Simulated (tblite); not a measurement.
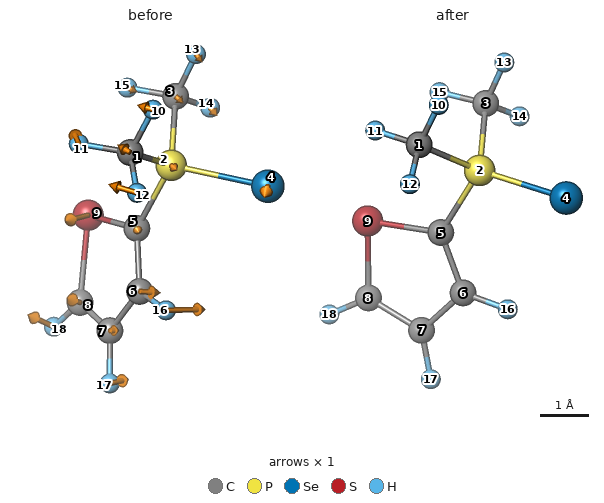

The structure of C6H9PSSe before (left) and after (right) a relaxation, at one scale. The orange arrows give the displacements, at their true length.

Style: ball-and-stick. Shown from a free direction.

Method: GFN2-xTB geometry optimisation, gas phase in tblite 0.8.0. 

Summarise the run.

The largest moves after the best rigid fit, 1.13 Å, are those of S9 and H16. By element the largest moves are H 1.13 Å, S 1.12 Å, C 0.57 Å, Se 0.44 Å, P 0.22 Å. Near-neighbour distances that change, for instance: C5–S9 1.928 → 1.739 Å, C8–S9 1.839 → 1.715 Å, P2–Se4 2.169 → 2.088 Å, C6–C7 1.355 → 1.410 Å. Bond angles that change, for instance: C1–P2–Se4 103.0° → 114.4°, C1–P2–C3 114.4° → 104.2°, C1–P2–C5 112.8° → 104.3°. Among other motions, torsion angles change about P2–C5 by about 45°. After 123 geometry steps the energy has fallen by 1.029 eV. Cost: 1.2 s on 1 thread of Arm Neoverse V1, on a shared host.
